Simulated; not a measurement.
# linear Cs chain: one chain at several levels of theory, part 3 of 3

Wanted: the relaxed geometry and the open channels of the linear Cs chain, by several methods.

DFT PBE, plane waves, PAW; relaxation of a chain's period (the session's first sound run).

So far, conductance of the lead as this run defines it (G₀): 1.000 in steps 3, 5 and 7.

## 9. The wire at its relaxed period, level RPBE, cutoff 420 eV

This step: DFT RPBE, plane waves, PAW; channels and complex bands of a perfect chain.

The channels are counted again under RPBE, at the period that it gave.

Input file input.yaml:

```yaml
crystal:
  lattice:
    - [7.5, 0.0, 0.0]
    - [0.0, 7.5, 0.0]
    - [0.0, 0.0, 5.1432418072]
  atoms:
    - { symbol: Cs, position: [0.5, 0.5, 0.0] }
kpoints:
  mp_grid: { grid: [1, 1, 16] }
  band_path: { path: ["Γ", Z], npoints: 60 }
scf:
  occupations: { method: fermi_dirac, width: 0.05 }
hamiltonian:
  xc: rpbe
output:
  transmission:
    e_range: [-2, 2]
    de: 0.035
    kmesh: [1, 1]
    reduced_basis: true
    leads: [[0, 0]]
  dos: { projected: true, e_range: [-6, 4] }
```

Command:

```bash
dft run input.yaml --threads 4 --pin off --max-ram 8192MiB --backend cpu --events-out ev --progress --plain --runs-dir out
```

Numbers of over 12 decimals in the logs are rounded to 6 here.

The program printed:

```text
[...]
Crystal: 1 atoms, lattice volume = 289.307 Å³
Basis set: ecut = 420 eV, 5689 PW (Γ)
Bands: 9, of which v1, the nominal top of the filled ones, is band 5 counted from 1 (4 counted from 0)
Symmetry: 16 space group operations
[...]
k-points: 9 of 16
[...]
Fermi energy:    -0.692138 eV
[...]
--- Band table (eV; the first three rows and the last of 9) ---
[...]
--- Transmission ---
  basis      : 497 plane waves across, 7 finite elements along
  points     : 1, standing for a mesh of 1 x 1
[...]
crystal 0  : Cs1, at the sites [0, 0], period 5.1432 Å: whole cells are its period
[...]
filled         : 1.3 meV over the level at which it is neutral
    channels       : 1.000000e0 a spin
[...]
[key lines of the parts left out:]
SCF converged after 7 iterations
Free energy (F): -5680.487025 eV
```

It took 13 s on 4 threads of Arm Neoverse V2, shared host; peak memory 0.53 GiB.

The open channels of the lead, one spin by energy, zero at the Fermi level:

```csv
energy (eV),"open channels of the lead, one spin"
-0.4950,0
-0.2500,1
-0.0050,1
0.2400,1
0.4850,1
0.7650,1
1.0100,1
1.2550,1
1.5000,1
1.7450,3
```

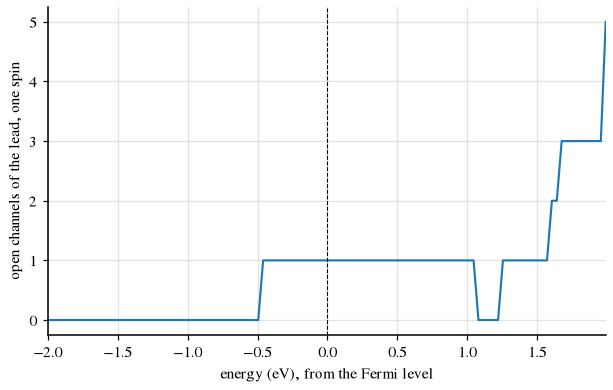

Open channels of the lead, one spin, plotted against energy.

At the computed energy nearest the Fermi level there are 1 channel a spin, and the thermal average gives 1.000 G₀.

## 10. Side by side

Times are for 4 threads of Arm Neoverse V2, shared host. The runs compared:

```csv
no.,level,conductance of the lead as this run defines it (G₀),time,memory (GiB)
1,PBE,1.0000,12 s,0.52
2,r2SCAN,1.0000,1.9 min,2.2
3,PBEsol,1.0000,12 s,0.52
4,RPBE,1.0000,13 s,0.53
```

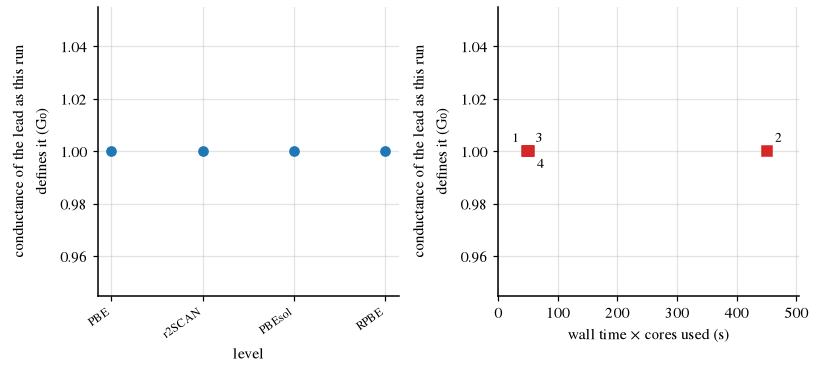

The series as plots; the last panel sets the first result against cost, with the runs numbered as in the table.

## 11. Relaxing the period, cutoff 680.285 eV

This step: DFT PBE, plane waves, norm-conserving; relaxation of a chain's period.

The same functional on other atomic datasets tests how far the result hangs on the treatment of the cores. Against the first PBE run of this kind, the cutoff is 680.285 eV against 420.

Input file input.yaml:

```yaml
crystal:
  lattice:
    - [7.5, 0.0, 0.0]
    - [0.0, 7.5, 0.0]
    - [0.0, 0.0, 4.5384]
  atoms:
    - { symbol: Cs, position: [0.5, 0.5, 0.0], spin: 0.5 }
magnetization:
  spin_polarized: true
kpoints:
  mp_grid: { grid: [1, 1, 18] }
scf:
  occupations: { method: fermi_dirac, width: 0.05 }
hamiltonian:
  xc: pbe
  pseudopotentials: { kind: nc }
relax:
  cell: { fix: [a, b, alpha, beta, gamma] }
  max_steps: 60
```

The program printed:

```text
[...]
Crystal: 1 atoms, lattice volume = 255.285 Å³
Basis set: ecut = 680.284656 eV, 10275 PW (Γ), exchange–correlation on 128×128×80 points (8 copies of the dense FFT grid, shifted against one another)
Bands: 9, of which v1, the nominal top of the filled ones, is band 5 counted from 1 (4 counted from 0)
Symmetry: 16 space group operations
[...]
-0.473633       0.000000       0.000000
        0.000000      -0.473633       0.000000
        0.000000       0.000000       0.004168
  P = ⅓ Tr σ = -0.3144 GPa (-3.144 kbar)
--- Relaxed structure (5 steps of the walk, 5 accepted, 1 SCFs on fresh bases) ---
[...]
cell:  # Å, volume = 279.1451 Å³
    - [7.5, 0.0, 0.0]
    - [0.0, 7.5, 0.0]
    - [0.0, 0.0, 4.962580]
  atoms:
    - { symbol: Cs, position: [0.5, 0.5, 0.0] }
[key lines of the parts left out:]
SCF converged after 6 iterations
Magnetization: 0.0000 μB (4.5000 up, 4.5000 down)
Free energy (F): -635.755280 eV
Fermi energy:    -0.707433 eV
```

Elapsed: 9.5 s, on 4 threads; peak memory 0.6 GiB.

The cell's length comes to 4.963 Å, +0.0 % against the first run, with no moment.

## 12. Relaxing the period

This step: DFT PBE, plane waves, PAW; relaxation of a chain's period.

No moment formed, so a run without spin should agree; this checks it and saves time.

input.yaml, the sections that differ from step 11:

```yaml
crystal:
  lattice:
    - [7.5, 0.0, 0.0]
    - [0.0, 7.5, 0.0]
    - [0.0, 0.0, 4.5384]
  atoms:
    - { symbol: Cs, position: [0.5, 0.5, 0.0] }
hamiltonian:
  xc: pbe
# kpoints, scf, relax: as in step 11
# magnetization: removed
```

The program printed:

```text
[...]
Crystal: 1 atoms, lattice volume = 255.285 Å³
Basis set: ecut = 420 eV, 5023 PW (Γ), exchange–correlation on 108×108×64 points (8 copies of the dense FFT grid, shifted against one another)
Bands: 9, of which v1, the nominal top of the filled ones, is band 5 counted from 1 (4 counted from 0)
Symmetry: 16 space group operations
[...]
k-points: 10 of 18
[...]
--- Stress (GPa, compression-positive) ---
       -0.473733       0.000000       0.000000
        0.000000      -0.473733       0.000000
        0.000000       0.000000       0.005013
  P = ⅓ Tr σ = -0.3142 GPa (-3.142 kbar)
--- Relaxed structure (5 steps of the walk, 5 accepted, 1 SCFs on fresh bases) ---
[...]
cell:  # Å, volume = 279.0590 Å³
    - [7.5, 0.0, 0.0]
    - [0.0, 7.5, 0.0]
    - [0.0, 0.0, 4.961050]
  atoms:
    - { symbol: Cs, position: [0.5, 0.5, 0.0] }
[key lines of the parts left out:]
SCF converged after 5 iterations
Free energy (F): -5670.771213 eV
Fermi energy:    -0.715973 eV
```

The job ended after 2.3 s (4 threads; peak memory 0.45 GiB).

The cell's length comes to 4.961 Å, -0.0 % against the first run, with spin left out.

## 13. Side by side

Times are for 4 threads of Arm Neoverse V2, shared host. Results by setting:

```csv
no.,level,cell length along the wire (Å),absolute moment (μB),time,memory (GiB)
1,PBE,4.961,0,5.9 s,0.48
2,r2SCAN,5.063,7.90e-4,29 s,1.1
3,PBEsol,4.883,0,5.4 s,0.48
4,RPBE,5.143,0,6.8 s,0.5
5,"PBE, NC files",4.963,0,9.5 s,0.6
6,"PBE, no spin",4.961,0,2.3 s,0.45
```

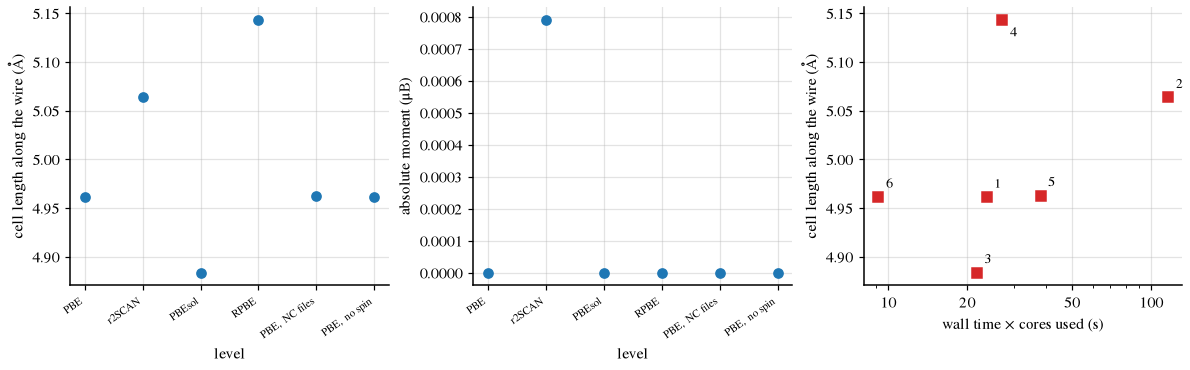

The series as plots; the last panel sets the first result against cost, with the runs numbered as in the table.

## 14. With spin-orbit coupling

This step: DFT PBE, plane waves, fully relativistic PAW; channels of a perfect chain with spin-orbit coupling.

Spin-orbit coupling mixes the spins and splits bands that cross or touch without it, so it can open or close channels. Fully relativistic datasets take the place of the scalar ones. The window is narrow, since spinor matrices are twice as large.

Input file input.yaml:

```yaml
crystal:
  lattice:
    - [7.5, 0.0, 0.0]
    - [0.0, 7.5, 0.0]
    - [0.0, 0.0, 4.9610534131]
  atoms:
    - { symbol: Cs, position: [0.5, 0.5, 0.0] }
kpoints:
  mp_grid: { grid: [1, 1, 17] }
  band_path: { path: ["Γ", Z], npoints: 60 }
scf:
  occupations: { method: fermi_dirac, width: 0.05 }
hamiltonian:
  xc: pbe
  pseudopotentials: { kind: paw_fr }
output:
  transmission:
    e_range: [-0.42, 0.42]
    de: 0.035
    kmesh: [1, 1]
    reduced_basis: false
    leads: [[0, 0]]
magnetization:
  noncollinear: true
  spin_orbit: true
```

The program printed:

```text
[...]
non-collinear run that drives no moment, with spin-orbit: no starting moment large enough to seed its density (crystal.atoms[].spin), no starting occupations that ask for one, no magnetisation constraint and no magnetic field, so the semilocal B_xc is pinned to zero
Crystal: 1 atoms, lattice volume = 279.059 Å³
Basis set: ecut = 420 eV, 5465 PW (Γ)
Bands: 18, of which v1, the nominal top of the filled ones, is band 9 counted from 1 (8 counted from 0)
Symmetry: 16 space group operations + 16 with time reversal
[...]
k-points: 9 of 17
Projection manifold: j_resolved (fully-relativistic pseudo-atomic orbitals)
[...]
SCF iter   1: F=—  HF=-5675.017696 eV  |F-HF|=—  |Δ(HF+E_count)|=         —  Δρ=1.58e-3  dr2=3.87e-2  dr2_m=0.00e0 (ungated)  ethr=3.10e-3  |M|=0.00e0 ∫|m|=0.00e0 μB  |m|>n=0.0e0 m-floor=0.0e0 τ_xc=0.0e0  β_m=1.00  ⟨swp⟩=8.6  Hψ=583  notcnv=0
[...]
spin=Noncollinear: LDOS preconditioning applied to the charge; magnetization (m_x, m_y, m_z) channels mix plain (no charge-response kernel on spin).
SCF iter   2: F=—  HF=-5675.020662 eV  |F-HF|=—  |Δ(HF+E_count)|=   2.97e-3  Δρ=6.94e-4  dr2=4.51e-3  dr2_m=0.00e0 (ungated)  ethr=4.30e-4  |M|=0.00e0 ∫|m|=0.00e0 μB  |m|>n=0.0e0 m-floor=0.0e0 τ_xc=0.0e0  β_m=1.00  ⟨swp⟩=4.0  Hψ=210  notcnv=0  defer=24
[...]
SCF iter   6: F=-5675.023555 eV  HF=-5675.023555 eV  |F-HF|=2.61e-8  |Δ(HF+E_count)|=   6.74e-7  Δρ=1.59e-6  dr2=2.53e-8  dr2_m=0.00e0 (ungated)  ethr=1.11e-9  |M|=0.00e0 ∫|m|=0.00e0 μB  |m|>n=0.0e0 m-floor=0.0e0 τ_xc=0.0e0  ⟨swp⟩=10.8  Hψ=457  notcnv=0
SCF 1 converged in 6 iterations: F = -5675.023555 eV  dr2 = 2.53e-8
[...]
transmission: 7 of 7 steps passed
SCF converged after 6 iterations
Magnetization: |M| = 0.0000 μB,  M = (+0.0000, +0.0000, +0.0000) μB
Absolute magnetization: 0.0000 μB (∫|m|)
  site 0: m = (+0.0000, +0.0000, +0.0000) μB, |m| = 0.0000 μB  (R = 2.05 Å)
Free energy (F): -5675.023555 eV
[...]
Internal energy: -5675.014665 eV  (E = F + TS)
E sigma→0 (E₀):  -5675.019110 eV
Entropy (-TS):   -0.008890 eV (-8.890 meV/atom)
Fermi energy:    -0.725778 eV
[...]
--- Band table (eV; the first three rows and the last of 9) ---
  k-point 0: bands = [... 5 lower, -11.0773, -11.0193, -11.0193, -1.2290, -1.2290, 0.7869, 0.7869, 0.9017, ... 5 higher]
  k-point 1: bands = [... 5 lower, -11.0767, -11.0236, -11.0236, -1.1988, -1.1988, 0.8214, 0.8214, 0.9193, ... 5 higher]
  k-point 2: bands = [... 5 lower, -11.0747, -11.0360, -11.0360, -1.1097, -1.1097, 0.9224, 0.9224, 0.9719, ... 5 higher]
  k-point 8: bands = [... 5 lower, -11.1385, -11.0570, -11.0570, 0.3080, 0.3080, 0.7100, 0.7100, 1.1658, ... 5 higher]
--- Transmission ---
  basis      : 497 plane waves across, 7 finite elements along
  points     : 1, standing for a mesh of 1 x 1
[...]
crystal 0  : Cs1, at the sites [0, 0], period 4.9611 Å: whole cells are its period
[...]
filled         : 4.9 meV under the level at which it is neutral
    channels       : 2.000000e0 of both spins
[...]
```

The job ended after 4.8 min (4 threads; peak memory 3.9 GiB).

Numbers from this step:

| Property | Result |
| --- | --- |
| energy at zero smearing | -5675.0191 eV |
| channels at the energy nearest the Fermi level, both spins | 2 |

The open channels of the lead, both spins stays at 2 for energy from -0.42 to 0.42 eV.

The slowest values at each energy, most degenerate partners merged, listed up to 1.5 1/Å. The Im kz of the slowest decaying states by energy, zero at the Fermi level:

```csv
energy (eV),decay 1 (Å⁻¹),decay 2 (Å⁻¹),decay 3 (Å⁻¹),decay 4 (Å⁻¹)
-0.420,0.556,0.676,0.690,0.766
-0.350,0.545,0.667,0.681,0.753
-0.280,0.533,0.658,0.672,0.741
-0.175,0.515,0.645,0.658,0.721
-0.105,0.503,0.636,0.649,0.707
-0.035,0.491,0.626,0.639,0.693
0.000,0.485,0.621,0.634,0.686
0.035,0.479,0.616,0.629,0.679
0.105,0.467,0.606,0.619,0.665
0.175,0.454,0.596,0.608,0.650
0.280,0.435,0.580,0.592,0.627
0.350,0.422,0.570,0.581,0.611
0.420,0.409,0.558,0.570,0.595
```

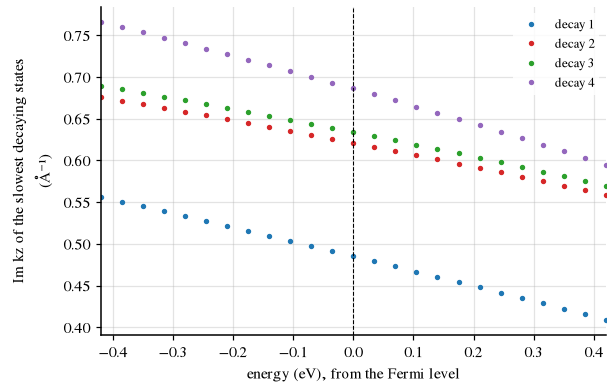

Im kz of the slowest decaying states against energy.

Electronic bands along the path, in eV, zero at the Fermi level:

```csv
point,band 9,band 10,band 11,band 12,band 13,band 14,band 15,band 16
Γ,-0.50,-0.50,1.51,1.51,1.63,1.63,2.50,2.50
Z,1.12,1.12,1.35,1.35,1.89,1.89,1.91,1.91
```

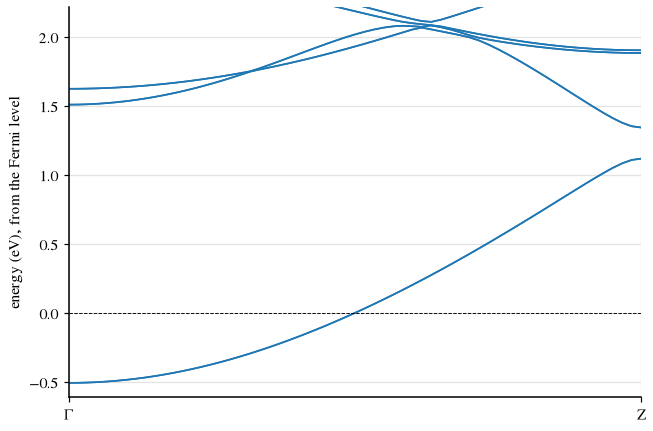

Electronic bands along the path.

At the computed energy nearest the Fermi level there are 2 spinor channels, and the thermal average gives 1.000 G₀.

## 15. A varied input: basis.ecutwfc = "450 eV" and basis.ecutrho_ratio = 8

This step: DFT PBE, plane waves, PAW; channels and complex bands of a perfect chain; changed: basis.ecutwfc = "450 eV", basis.ecutrho_ratio = 8.

The atoms of the run on the perfect lead (PBE) are kept and the input is varied, to see whether the result depends on it. The ELF is not written this time.

input.yaml, the sections that differ from step 14:

```yaml
hamiltonian:
  xc: pbe
output:
  transmission:
    e_range: [-2, 2]
    de: 0.035
    kmesh: [1, 1]
    reduced_basis: true
    leads: [[0, 0]]
  dos: { projected: true, e_range: [-6, 4] }
  write_potential: true
  write_density: true
  volumetric_format: npy
basis:
  ecutwfc: "450 eV"
  ecutrho_ratio: 8
# crystal, kpoints, scf: as in step 14
# magnetization: removed
```

The program printed:

```text
[...]
Crystal: 1 atoms, lattice volume = 279.059 Å³
Basis set: ecut = 450 eV, 6061 PW (Γ)
Bands: 9, of which v1, the nominal top of the filled ones, is band 5 counted from 1 (4 counted from 0)
Symmetry: 16 space group operations
[...]
k-points: 9 of 17
[...]
SCF iter   1: F=—  HF=-5670.766068 eV  |F-HF|=—  |Δ(HF+E_count)|=         —  Δρ=1.33e-3  dr2=4.06e-2  ethr=1.77e-3  ⟨swp⟩=6.2  Hψ=686  notcnv=0
[...]
SCF iter   6: F=-5670.771117 eV  HF=-5670.771117 eV  |F-HF|=1.86e-8  |Δ(HF+E_count)|=   5.11e-8  Δρ=1.33e-6  dr2=8.27e-9  ethr=1.11e-9  ⟨swp⟩=4.7  Hψ=364  notcnv=0
SCF 1 converged in 6 iterations: F = -5670.771117 eV  dr2 = 8.27e-9
[...]
transmission: 7 of 42 steps passed
transmission: 14 of 42 steps passed
[...]
transmission: 42 of 42 steps passed
SCF converged after 6 iterations
Free energy (F): -5670.771117 eV
[...]
Internal energy: -5670.762235 eV  (E = F + TS)
E sigma→0 (E₀):  -5670.766676 eV
Entropy (-TS):   -0.008882 eV (-8.882 meV/atom)
Fermi energy:    -0.725187 eV
[...]
--- Band table (eV; the first three rows and the last of 9) ---
[...]
--- Transmission ---
  basis      : 517 plane waves across, 7 finite elements along
  points     : 1, standing for a mesh of 1 x 1
[...]
crystal 0  : Cs1, at the sites [0, 0], period 4.9611 Å: whole cells are its period
[...]
filled         : 4.8 meV under the level at which it is neutral
    channels       : 1.000000e0 a spin
[...]
```

Elapsed: 12 s, on 4 threads; peak memory 0.58 GiB.

Numbers from this step:

| Property | Result |
| --- | --- |
| energy at zero smearing | -5670.7667 eV |

Table of open channels of the lead, one spin by energy, zero at the Fermi level:

```csv
energy (eV),"open channels of the lead, one spin"
-0.985,0
-0.495,1
-0.005,1
0.485,1
1.010,1
1.500,1
```

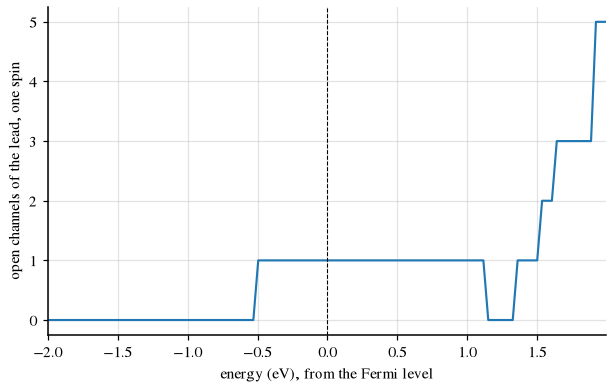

Open channels of the lead, one spin against energy.

It took 12 s against 12 s for the run it varies, and the conductance is 1.000 G₀ against 1.000 G₀.

The channels at the energy nearest the Fermi level, one spin and conductance of the lead as this run defines it stay within 0.2 % plus 0.001 of the run it varies.

## 16. A repeat with changed settings

This step: DFT PBE, plane waves, PAW; channels and complex bands of a perfect chain; changed: output.transmission.temperature = 400.0, output.transmission.reduced_basis = false.

The atoms of the run on the perfect lead (PBE) are kept and the input is varied, to see whether the result depends on it. The ELF is not written this time.

Changes to input.yaml since step 15:

```diff
@@ -19,4 +19,5 @@
     kmesh: [1, 1]
-    reduced_basis: true
+    reduced_basis: false
     leads: [[0, 0]]
+    temperature: 400.0
   dos: { projected: true, e_range: [-6, 4] }
@@ -25,4 +26 @@
   volumetric_format: npy
-basis:
-  ecutwfc: "450 eV"
-  ecutrho_ratio: 8
```

The program printed:

```text
[...]
Crystal: 1 atoms, lattice volume = 279.059 Å³
Basis set: ecut = 420 eV, 5465 PW (Γ)
Bands: 9, of which v1, the nominal top of the filled ones, is band 5 counted from 1 (4 counted from 0)
Symmetry: 16 space group operations
[...]
k-points: 9 of 17
[...]
Fermi energy:    -0.725202 eV
[...]
--- Band table (eV; the first three rows and the last of 9) ---
[...]
--- Transmission ---
  basis      : 497 plane waves across, 7 finite elements along
  points     : 1, standing for a mesh of 1 x 1
[...]
crystal 0  : Cs1, at the sites [0, 0], period 4.9611 Å: whole cells are its period
[...]
filled         : 5.5 meV under the level at which it is neutral
    channels       : 1.000000e0 a spin
[...]
[key lines of the parts left out:]
SCF converged after 6 iterations
Free energy (F): -5670.771094 eV
```

It took 2 min on 4 threads; peak memory 3.2 GiB.

It took 2 min against 12 s for the run it varies, and the conductance is 1.000 G₀ against 1.000 G₀.

The channels at the energy nearest the Fermi level, one spin and conductance of the lead as this run defines it stay within 0.2 % plus 0.001 of the run it varies.

## 17. Results

```yaml
cell_length_pbe: 4.961 Å
cell_length_r2scan: 5.063 Å
cell_length_pbesol: 4.883 Å
cell_length_rpbe: 5.143 Å
cell_length_pbe_nc_files: 4.963 Å
cell_length_pbe_no_spin: 4.961 Å
conductance_pbe: 1.000 G₀
conductance_r2scan: 1.000 G₀
conductance_pbesol: 1.000 G₀
conductance_rpbe: 1.000 G₀
conductance_with_spin_orbit_coupling: 1.000 G₀
```

Under PBE the cell's length is 4.96 Å, no moment survives, and it is a metal with 1 channel a spin next to the Fermi level, 1.000 G₀ at 300 K. The cell's length spans 5.3 % over the functionals, shortest under PBEsol and longest under RPBE. A perfect wire passes every open channel, so the conductance counts half a G₀ for each forward-moving state at the Fermi level, spin by spin. Transport is coherent and elastic here: the atoms are frozen, so scattering by vibrations plays no part. The box is narrow for bonds this long, so the chain feels its sideways images. The lead's cell of one atom keeps the chain straight and evenly spaced; a zigzag or dimerised form may lie lower.

[Logs are printed without paths, hosts, clocks, repeated set-up lines and the standing remarks that a program may print on its own settings, such as how far it seeks lower states.]

[Hosts, paths, dates, database ids (printed as entryN), source tags and the programs' standing remarks are cut or masked in the printed files.]
